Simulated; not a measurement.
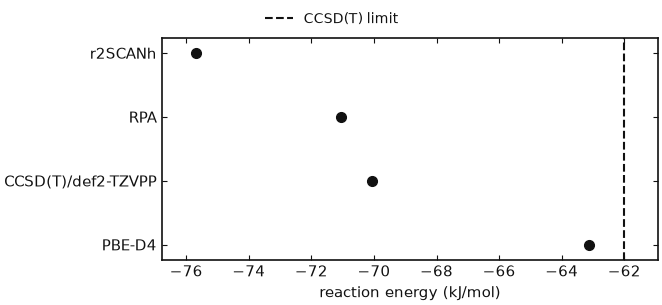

Electronic reaction energy of BHSeCl₂ (ClB(Cl)[SeH]) + HF (F) → BCl₂F (FB(Cl)Cl) + H₂Se ([SeH2]) (SMILES in brackets) at several levels (functionals in def2-TZVPP unless a basis is named), isolated molecules at PBE0-D4 triple-zeta geometries, minima by their frequencies, no zero-point or thermal terms. The line is frozen-core CCSD(T) at the basis limit (MP2 extrapolated from triple and quadruple zeta, plus CCSD(T) less MP2 in a smaller set). RPA holds a correlation term that converges slowly with the basis, so part of the distance to the limit is basis error. No dispersion term is added to r2SCANh. The distance of CCSD(T)/def2-TZVPP to the limit includes basis error. The limit lies 8.1 kJ/mol from CCSD(T)/def2-TZVPP, so the line itself is uncertain by a part of that.

Which level comes closest to the line (CCSD(T) limit), and which misses most?

Answer. Closest PBE-D4 (−63.1 kJ/mol), against −62.0 kJ/mol; farthest r2SCANh (−75.7 kJ/mol).

Give the values.

Answer.
```tsv
level	kJ/mol	less CCSD(T) limit
r2SCANh	−75.7	−13.7
RPA	−71.0	−9.0
CCSD(T)/def2-TZVPP	−70.1	−8.1
PBE-D4	−63.1	−1.1
CCSD(T) limit	−62.0	0.0
```

Caveats: no scalar relativity up to krypton; outer-core shells are correlated without core-valence functions, which makes the correlated values less sure.
